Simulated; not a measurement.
```sh
dft run in.yaml --threads 2 --pin off --events-out ev --progress --plain --max-ram 4352MiB
```

```yaml
crystal:
  periodic: [false, false, false]
  atoms:
    - {symbol: Si, position_ang: [-0.702549, 0.968403, -0.307485]}
    - {symbol: Si, position_ang: [0.636154, -0.306800, 1.168084]}
    - {symbol: S, position_ang: [0.860729, -2.069579, -0.237585]}
    - {symbol: H, position_ang: [-2.145125, 0.536281, -0.338365]}
    - {symbol: H, position_ang: [-0.344552, 1.048454, -1.771552]}
    - {symbol: H, position_ang: [-0.785328, 2.419351, 0.105246]}
    - {symbol: H, position_ang: [1.906336, 0.422398, 0.714698]}
    - {symbol: H, position_ang: [0.574316, -3.018498, 0.666960]}
basis:
  gaussian: {orbitals: "def2-TZVPPD.json"}
total_charge: -1
hamiltonian: {xc: {name: wB97M-V}}
```

Work out the structure from the coordinates.

The species is H5SSi2(-). SMILES: `[SiH3][SiH-]S`. It has no ring. Among its groups: Si–H bond. The point group is C1. Coordination: 1 Si tetrahedral; 1 Si trigonal pyramidal; 1 S bent.

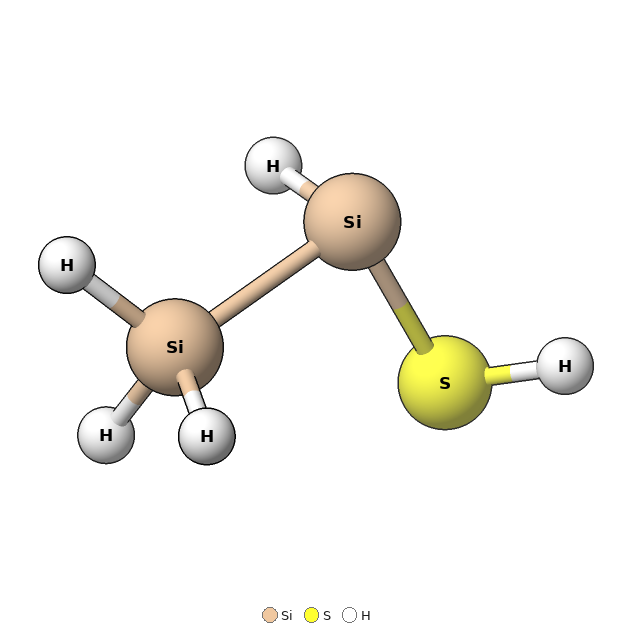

The wB97M-V/def2-TZVPPD run behind this (8 atoms in its input) took 12 s (wall time) on 2 threads of Arm Neoverse V2. The host was shared, and the program was a development build.
